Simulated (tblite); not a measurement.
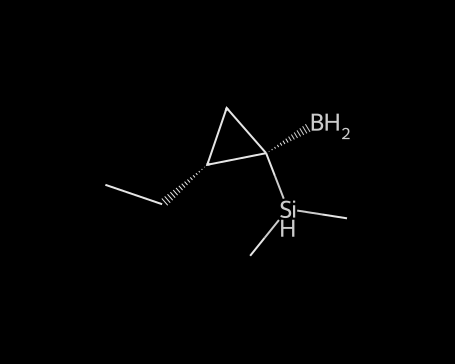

Structural formula above. The computed structure is the end point of a GFN2-xTB optimisation. A GFN2-xTB frequency run at this geometry shows a minimum.

Describe the 3D structure.

Formula C7H17BSi. Its SMILES string is `B[C@@]1([SiH](C)C)C[C@H]1CC`. Independent rings (smallest set): 1 of 3 members. Among its groups: Si–H bond, B–H bond. The point group is C1. Coordination, clear cases only: 1 B trigonal planar; 1 Si tetrahedral; 4 C tetrahedral.

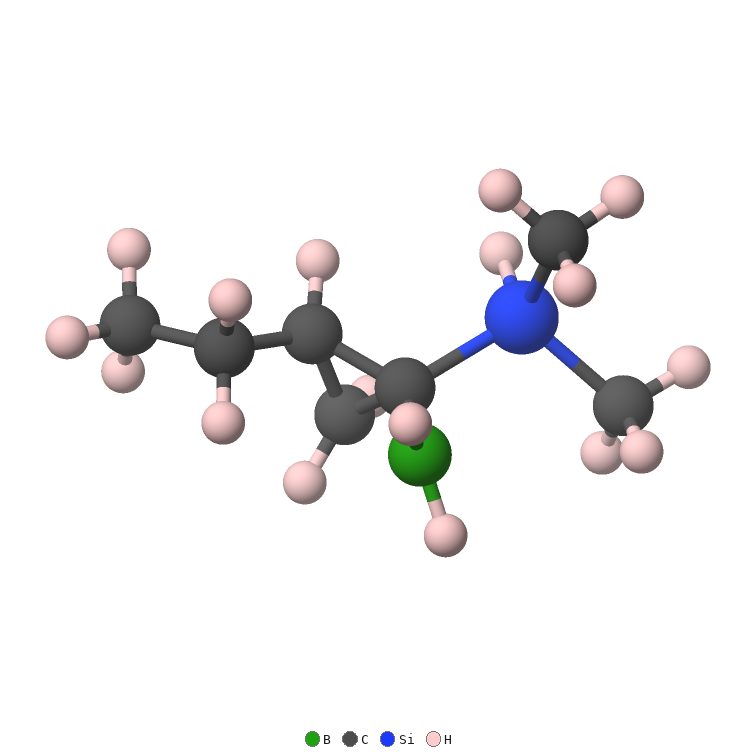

Run time: the GFN2-xTB harmonic vibrations run behind this (26 atoms in its input) needed 2.3 s of wall time on one thread of Arm Neoverse N1, with a peak memory of 0.18 GiB. The host was shared with other jobs.
